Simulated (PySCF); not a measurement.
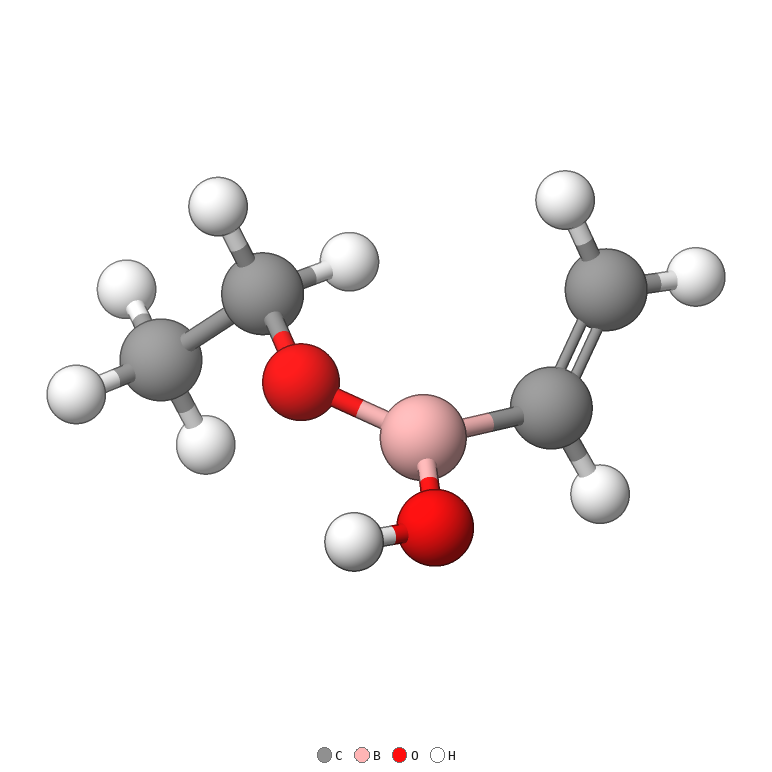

Computed geometry: GFN2-xTB optimisation. No frequency run is at hand to confirm it as a minimum.

### What is the molecular formula?

C₄H₉BO₂, 16 atoms: 4 carbon, 9 hydrogen, 1 boron and 2 oxygen.

### How many bonds of each kind are drawn?

8 C–H, 2 C–C, 2 B–O, 1 C–B, 1 C–O, 1 O–H.

Timing: the TDDFT wB97X-D/def2-SVPD run behind this (16 atoms in its input) took 33 s of wall time on one thread (processor not recorded).
